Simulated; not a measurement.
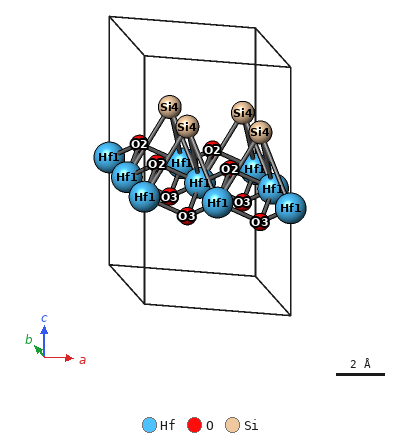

Fig. 1: The input geometry (ball-and-stick view of the 2 × 2 repeat of the cell, with the vacuum cut short, seen slightly off an axis; atoms are numbered from 1 in the order of the input). An atom can appear more than once, as a periodic image.

## HfSiO2: geometry relaxation (part 1 of 3)

The run: geometry relaxation of HfSiO2 (slab, 4 atoms in the cell). Method and program: DFT PBE+D3(BJ), scalar-relativistic, plane waves, PAW, PAW set soft_1, spin-polarised.

The input holds or restrains some coordinates. Forces given for the steps count only the free coordinates. Figures and captions count atoms from 1; the log counts them from 0 in places.

### What the program printed
```
Engine: dft, x86_64-unknown-linux-gnu
Pseudopotentials: kind: paw
Pseudopotential: Hf, paw, valence charge 26, recommended cutoff 420 eV (normal), [file]
Pseudopotential: O, paw, valence charge 6, recommended cutoff 420 eV (normal), [file]
Pseudopotential: Si, paw, valence charge 4, recommended cutoff 420 eV (normal), [file]
Functional definition: PBE
  parameter kappa = 0.804
  parameter beta = 0.06672455060314922
  exchange = pbe_x(kappa = kappa, mu = beta*pi^2/3)
  correlation = pbe_c(beta = beta)
Crystal: 4 atoms, lattice volume = 158.901 Å³
Basis set: ecut = 420 eV, 3179 PW (Γ), exchange–correlation on 48×48×240 points (8 copies of the dense FFT grid, shifted against one another)
Bands: 27, of which v1, the nominal top of the filled ones, is band 21 counted from 1 (20 counted from 0)
Symmetry: 6 space group operations
k-points: 12 of 81 (time reversal used)
Non-local potential: Hf, projectors of the file, l = 0: 3, l = 1: 2, l = 2: 2, l = 3: 3
Non-local potential: O, projectors of the file, l = 0: 2, l = 1: 2, l = 2: 1
Non-local potential: Si, projectors of the file, l = 0: 2, l = 1: 2, l = 2: 1
PAW form: soft (Blöchl's): semilocal exchange-correlation on the pseudo side does not see the compensation charge
PAW one-centre angular grid: Hf, 590 points (default); XC on 64 Gauss nodes
PAW one-centre angular grid: O, 110 points (default); XC on 64 Gauss nodes
PAW one-centre angular grid: Si, 110 points (default); XC on 64 Gauss nodes
Initial density: superposition of atomic densities (neutral atoms: chi_scale 0, normalization atom)
Starting moments: Σ|m| = 2 μB on 1 of 4 sites
Initial wavefunctions: pseudopotential atomic-orbital guess
Functional: x = pbe(κ = 0.804, μ = 0.2195149727645171), c = pbe(β = 0.06672455060314922)
SCF iter   1: F=—  HF=-17499.017887 eV  |F-HF|=—  |Δ(HF+E_count)|=         —  Δρ=4.85e-2 (↑4.85e-2 ↓4.68e-2)  dr2=1.49e1  dr2_m=1.10e-1  M=0.951 μB ∫|m|=0.951 μB  β_m=0.57  ethr=3.10e-3  p=0.000 e·Å  D=9.17e-7 V/Å  ΔV_dip=-0.00 eV  dr2_dipole=6.64e-2  V_vac-E_F(+/−)=5.41/5.41 eV  ⟨swp⟩=8.2  Hψ=3068  notcnv=0
Mixer restart at iter 1: flushing history
efield: sawtooth ramp at fractional position 0.8224 (placed from the atoms, in the widest stretch of the axis that holds none; the zero of the levels goes with the place), width 0.0400; the density the first Hamiltonian is built on has a dipole p = 0.000 e·Å; the dipole correction subtracts the counter field D = 9.17e-7 V/Å, which shifts the + side's vacuum level by -0.00 eV against the − side's; the planar-averaged density in the ramp window peaks in size at 4.6e-6 e/Å³
preconditioner: auto → none  [insulator: Δε(μ)=0.068 eV  Ē_g=13.757 eV  σ=0.050 eV  W_gap=0.54  n_scr=12 (ndim 8)  ℏωp=17.2 eV  f_vac=0.582  D(μ)=1.21/eV (n_scr^D=6)  ε∞_Penn≈2.6]
SCF iter   2: F=—  HF=-17495.518240 eV  |F-HF|=—  |Δ(HF+E_count)|=    3.50e0  Δρ=1.47e-2 (↑1.32e-2 ↓1.47e-2)  dr2=1.20e0  dr2_m=4.18e-2  M=0.762 μB ∫|m|=0.762 μB  β_m=0.30  ethr=3.10e-3  p=0.102 e·Å  D=1.17e-1 V/Å  ΔV_dip=-2.04 eV  dr2_dipole=3.11e-1  V_vac-E_F(+/−)=3.86/5.89 eV  ⟨swp⟩=3.7  Hψ=1674  notcnv=0  defer=28
preconditioner: auto → LDOS  [metal: Δε(μ)=0.023 eV  Ē_g=13.058 eV  σ=0.050 eV  W_gap=0.25  n_scr=12 (ndim 8)  ℏωp=17.2 eV  f_vac=0.589  D(μ)=3.61/eV (n_scr^D=10)]
spin=Collinear: LDOS preconditioning applied to the charge; magnetization (m = ρ↑ − ρ↓) channel mixes plain (no charge-response kernel on spin).
density mixer auto → msr1: a metal under ldos (density of states about μ 0.54 of a free-electron gas's, 12 screened modes)
SCF iter   3: F=—  HF=-17495.457338 eV  |F-HF|=—  |Δ(HF+E_count)|=   6.09e-2  Δρ=1.02e-2 (↑9.56e-3 ↓1.02e-2)  dr2=5.68e-1  dr2_m=4.16e-2  M=0.553 μB ∫|m|=0.554 μB  β_m=0.59  ethr=2.86e-3  p=0.060 e·Å  D=6.86e-2 V/Å  ΔV_dip=-1.20 eV  dr2_dipole=1.35e-1  V_vac-E_F(+/−)=3.96/5.16 eV  ⟨swp⟩=2.1  Hψ=948  notcnv=0  defer=28
SCF iter   4: F=—  HF=-17495.600025 eV  |F-HF|=—  |Δ(HF+E_count)|=   1.43e-1  Δρ=2.09e-3 (↑1.71e-3 ↓2.09e-3)  dr2=6.90e-2  dr2_m=1.40e-3  M=0.345 μB ∫|m|=0.345 μB  β_m=0.60  ethr=1.35e-3  p=0.009 e·Å  D=9.98e-3 V/Å  ΔV_dip=-0.17 eV  dr2_dipole=2.98e-2  V_vac-E_F(+/−)=4.09/4.26 eV  ⟨swp⟩=2.2  Hψ=1027  notcnv=0  defer=28
SCF iter   5: F=—  HF=-17495.601998 eV  |F-HF|=—  |Δ(HF+E_count)|=         —  Δρ=1.18e-3 (↑7.96e-4 ↓1.18e-3)  dr2=9.38e-3  dr2_m=3.78e-4  M=0.257 μB ∫|m|=0.257 μB  β_m=0.60  ethr=1.64e-4  p=-0.021 e·Å  D=-2.34e-2 V/Å  ΔV_dip=0.41 eV  dr2_dipole=1.69e-3  V_vac-E_F(+/−)=4.30/3.89 eV  ⟨swp⟩=3.1  Hψ=1169  notcnv=0  defer=28
SCF iter   6: F=—  HF=-17495.603071 eV  |F-HF|=—  |Δ(HF+E_count)|=   1.07e-3  Δρ=5.67e-4 (↑4.03e-4 ↓5.67e-4)  dr2=2.20e-3  dr2_m=1.61e-4  M=0.250 μB ∫|m|=0.250 μB  β_m=0.72  ethr=2.23e-5  p=-0.025 e·Å  D=-2.85e-2 V/Å  ΔV_dip=0.50 eV  dr2_dipole=6.74e-4  V_vac-E_F(+/−)=4.40/3.91 eV  ⟨swp⟩=2.6  Hψ=1170  notcnv=0  defer=29
SCF iter   7: F=—  HF=-17495.603965 eV  |F-HF|=—  |Δ(HF+E_count)|=   8.93e-4  Δρ=3.38e-4 (↑3.38e-4 ↓2.85e-4)  dr2=6.47e-4  dr2_m=3.94e-5  M=0.247 μB ∫|m|=0.247 μB  β_m=0.63  ethr=5.25e-6  p=-0.031 e·Å  D=-3.53e-2 V/Å  ΔV_dip=0.62 eV  dr2_dipole=1.36e-5  V_vac-E_F(+/−)=4.49/3.87 eV  ⟨swp⟩=2.0  Hψ=1033  notcnv=0  defer=29
SCF iter   8: F=—  HF=-17495.603929 eV  |F-HF|=—  |Δ(HF+E_count)|=   3.55e-5  Δρ=1.78e-4 (↑1.78e-4 ↓1.07e-4)  dr2=5.23e-5  dr2_m=2.08e-5  M=0.247 μB ∫|m|=0.247 μB  β_m=0.82  ethr=1.54e-6  p=-0.032 e·Å  D=-3.63e-2 V/Å  ΔV_dip=0.63 eV  dr2_dipole=7.32e-7  V_vac-E_F(+/−)=4.51/3.88 eV  ⟨swp⟩=2.0  Hψ=1039  notcnv=0  defer=29
SCF iter   9: F=—  HF=-17495.604020 eV  |F-HF|=—  |Δ(HF+E_count)|=   9.08e-5  Δρ=6.99e-5 (↑6.99e-5 ↓6.48e-5)  dr2=1.11e-5  dr2_m=3.69e-6  M=0.247 μB ∫|m|=0.247 μB  β_m=0.74  ethr=1.25e-7  p=-0.032 e·Å  D=-3.64e-2 V/Å  ΔV_dip=0.64 eV  dr2_dipole=3.98e-7  V_vac-E_F(+/−)=4.52/3.88 eV  ⟨swp⟩=3.1  Hψ=1262  notcnv=0  defer=29
SCF iter  10: F=—  HF=-17495.604028 eV  |F-HF|=—  |Δ(HF+E_count)|=   7.54e-6  Δρ=3.05e-5 (↑3.05e-5 ↓2.67e-5)  dr2=1.05e-6  dr2_m=9.92e-7  M=0.247 μB ∫|m|=0.247 μB  β_m=0.80  ethr=2.65e-8  p=-0.032 e·Å  D=-3.67e-2 V/Å  ΔV_dip=0.64 eV  dr2_dipole=3.33e-8  V_vac-E_F(+/−)=4.52/3.88 eV  ⟨swp⟩=2.1  Hψ=1140  notcnv=0  defer=29
SCF iter  11: F=—  HF=-17495.604031 eV  |F-HF|=—  |Δ(HF+E_count)|=   3.26e-6  Δρ=1.13e-5 (↑1.13e-5 ↓9.59e-6)  dr2=6.09e-7  dr2_m=9.59e-8  M=0.247 μB ∫|m|=0.247 μB  β_m=0.85  ethr=2.49e-9  p=-0.032 e·Å  D=-3.67e-2 V/Å  ΔV_dip=0.64 eV  dr2_dipole=7.56e-8  V_vac-E_F(+/−)=4.52/3.88 eV  ⟨swp⟩=3.0  Hψ=1337  notcnv=0  defer=29
SCF iter  12: F=—  HF=-17495.604031 eV  |F-HF|=—  |Δ(HF+E_count)|=   4.78e-7  Δρ=5.71e-6 (↑5.71e-6 ↓5.41e-6)  dr2=1.90e-7  dr2_m=5.07e-9  M=0.247 μB ∫|m|=0.247 μB  β_m=0.70  ethr=1.45e-9  p=-0.032 e·Å  D=-3.67e-2 V/Å  ΔV_dip=0.64 eV  dr2_dipole=3.94e-8  V_vac-E_F(+/−)=4.52/3.88 eV  ⟨swp⟩=2.5  Hψ=1192  notcnv=0  defer=29
SCF iter  13: F=-17495.604031 eV  HF=-17495.604031 eV  |F-HF|=2.69e-8  |Δ(HF+E_count)|=   5.67e-8  Δρ=1.69e-6 (↑1.61e-6 ↓1.69e-6)  dr2=1.07e-8  dr2_m=1.41e-9  M=0.247 μB ∫|m|=0.247 μB  ethr=4.51e-10  p=-0.032 e·Å  D=-3.66e-2 V/Å  ΔV_dip=0.64 eV  dr2_dipole=5.86e-10  V_vac-E_F(+/−)=4.52/3.88 eV  ⟨swp⟩=17.8  Hψ=6394  notcnv=0
SCF 1 converged in 13 iterations: F = -17495.604031 eV  dr2 = 1.07e-8
  greatest PAW one-centre occupation: 0.999 electrons in one spin orbital (limit 2), on the Hf atom at site 0 (counted from 0), in its partial waves of l = 0
relax step   1: F+E_penalty+E_count = -17495.60403126 eV  Δ(F+E_penalty+E_count) = +0.000e0 eV  max|allowed force component| = 1.295e0 eV/Å  Δτ_max = 0.0000 Å  (13 SCF iters, dr2 threshold 1.56e-5 eV, accepted)
Initial density: handed on by an earlier stage of this run
Starting moments: Σ|m| = 2 μB on 1 of 4 sites; this step starts from the density that it was given
Initial wavefunctions: those handed on with the density
iter 1 solved again at ethr=2.39e-5 eV; its pass at ethr=3.10e-3 eV (dr2=1.00e-2 eV) is discarded
```

The PBE+D3(BJ) relaxation behind this (4 atoms in its input) took 62 s (wall time) on one thread of AMD EPYC 9R45 (Zen 5), with a peak memory of 0.5 GiB. Command: `dft run input.yaml --threads 1 --pin off --max-ram 3072MiB --backend cpu --events-out ev --progress --plain --runs-dir out`. The host was shared, so the time is rough. The program was a development build.
